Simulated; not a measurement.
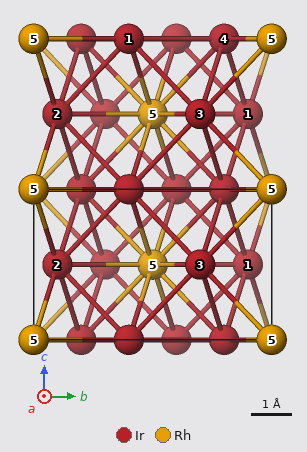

Solid Ir$_{4}$Rh (a generated structure, set up in I4/m) (coarse preliminary run), before the relaxation. The picture is a ball-and-stick view of the conventional cell (2 times the calculation's cell), repeated 1 × 1 × 2 with one cell outlined, seen along the a axis. Lengths and directions refer to the drawn axes.

Level of theory: DFT PBE, scalar-relativistic, plane waves, PAW.

Input
```yaml
crystal:
  lattice:
    - [-3.03075993, 3.03075993, 1.91682088]
    - [3.03075993, -3.03075993, 1.91682088]
    - [3.03075993, 3.03075993, -1.91682088]
  atoms:
    - { symbol: Ir, position: [0.6, 0.8, 0.4] }
    - { symbol: Ir, position: [0.4, 0.2, 0.6] }
    - { symbol: Ir, position: [0.8, 0.4, 0.2] }
    - { symbol: Ir, position: [0.2, 0.6, 0.8] }
    - { symbol: Rh, position: [0.0, 0.0, 0.0] }
basis:
  ecutwfc: 420
kpoints:
  mp_grid: { grid: [6, 6, 6] }
hamiltonian:
  xc: pbe
scf:
  occupations: { method: gaussian, width: 0.1 }
  lower_state_search: "off"
output:
  forces: true
  stress: true
  eigenvalues: true
relax:
  adjacent_minimum: "off"
  f_tol: 0.04
  max_steps: 70
  cell: { stress_tol: 0.4 }
```

Command:
```bash
dft run input.yaml --threads 1 --pin off --max-ram 2560MiB --backend cpu --events-out ev --progress --plain --runs-dir out
```

Q: Predict the outcome.

A: The energy falls by 7.1 meV per atom in 2 accepted moves (4 points after the start). The largest force component goes from 0.1 to 0.0085 eV/Å. Pressure: 7.40 GPa at the start and −0.05 GPa at the end. The line search rejected the trial step at point 1 of the run, counted from 0. The SCF was repeated once at an unchanged geometry on a basis and grid sized afresh for the cell, which shifted the energy by 0.2 meV per atom at most. The largest moves relative to the cell, 0.006 Å, are those of Ir1, Ir2, Ir3 and Ir4. Ir2 goes along −b. Rh stays in place. Cell: a = b 6.062 → 6.105 Å (+0.7 %), c 3.834 → 3.861 Å (+0.7 %). Volume +2.2 %. Near-neighbour distances that change, for instance: Ir1–Ir2 2.711 → 2.739 Å, Ir1–Rh5 2.711 → 2.736 Å, Ir1–Ir3 2.711 → 2.727 Å. The space group stays I4/m (No. 87). The run took 33 s on 1 thread of Intel(R) Xeon(R) Processor @ 2.70GHz (shared host), peak memory 0.44 GiB.

Final geometry:

```xyz
5
Lattice="-3.0527 3.0527 1.9303 3.0527 -3.0527 1.9303 3.0527 3.0527 -1.9303" Properties=species:S:1:pos:R:3 pbc="T T T"
Ir    1.8318    0.6043    1.9303
Ir    1.2208    2.4484    0.0000
Ir   -0.6043    1.8318    1.9303
Ir    3.6570    1.2208    0.0000
Rh    0.0000    6.1053    0.0000
```
